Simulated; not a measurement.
# Formation energy of C_N in AlN

C on an N site (C_N) in AlN (F4̄3m), in a supercell of 54 atoms. The energies are r²SCAN results of an electronic-structure code. Formation energies are given with chemical potentials of the pure elements. For N that is the N-rich limit. Other conditions shift all charge states alike, by an amount that depends on the compounds of C too. The solid line is the lowest formation energy, dotted lines continue each charge state, and the slope is the charge.

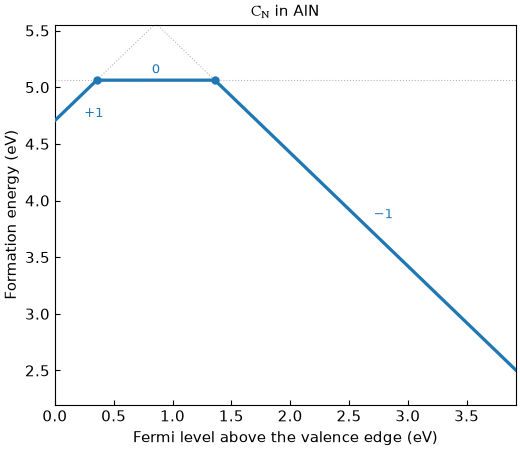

**Which charge state is the lowest with the Fermi level 0.8 eV above the valence edge, and what does the defect cost there?** 0, at 5.06 eV.

**Where is the level ε(0/−1)?** 1.36 eV above the valence edge, which is 2.56 eV below the conduction edge.

**Does it act as a donor or an acceptor when the Fermi level is in the middle of the gap?** As an acceptor: it is negatively charged.

Charge states from +1 to −1 were run. Charged states carry corrections for the periodic images and the potential's zero, of up to 0.29 eV. The gap is 3.92 eV in r²SCAN, as a rule still less than the measured one. C is taken from the pure element. If one of its compounds is more stable under these conditions, the defect costs more, by the same amount in every charge state. Whether AlN takes this structure at room conditions isn't tested here.

Unless a measurement is named, the values are calculated.

Wall times in the study that this comes from, which may hold more runs than are used here, all on 4 threads of Arm Neoverse V1, shared host:

| run | level | formula | atoms | charge | k-mesh | cutoff | runs | wall time |
| --- | --- | --- | --- | --- | --- | --- | --- | --- |
| relaxation of atoms | r2SCAN | Al27CN26 | 54 | -1 | 1×1×1 | 500 eV | 1 | 47 s |
| relaxation of atoms | r2SCAN, spin-polarised | Al27CN26 | 54 | 0 | 1×1×1 | 500 eV | 1 | 5.7 min |
| relaxation of atoms | r2SCAN | Al27CN26 | 54 | +1 | 1×1×1 | 500 eV | 1 | 2.4 min |
| relaxation of atoms | r2SCAN, spin-polarised | Al27CN26 | 54 | +1 | 1×1×1 | 500 eV | 1 | 2.1 min |
| relaxation of atoms and bands | r2SCAN | AlN | 2 | 0 | 3×3×3 | 500 eV | 1 | 2.3 s |
| SCF, from a saved state | r2SCAN | Al27CN26 | 54 | -1 | 2×2×2 | 500 eV | 1 | 50 s |
| SCF, from a saved state | r2SCAN, spin-polarised | Al27CN26 | 54 | 0 | 2×2×2 | 500 eV | 3 | 2 to 3 min each |
| SCF and fields at the nuclei, from a saved state | r2SCAN, spin-polarised | Al27CN26 | 54 | 0 | 2×2×2 | 500 eV | 1 | 2 min |
| SCF, from a saved state | r2SCAN | Al27CN26 | 54 | +1 | 2×2×2 | 500 eV | 1 | 57 s |
| SCF and fields at the nuclei, from a saved state | r2SCAN, spin-polarised | Al27CN26 | 54 | +1 | 2×2×2 | 500 eV | 1 | 1.9 min |
| SCF and bands | r2SCAN | AlN | 2 | 0 | 6×6×6 | 500 eV | 1 | 1.8 s |
| place-levels (post-processing) | r2SCAN | Al27CN26 | 54 | 0 | – | – | 1 | 0.49 s |

Each time is that of one step. Some steps read the files of earlier runs, which need not all be listed here.
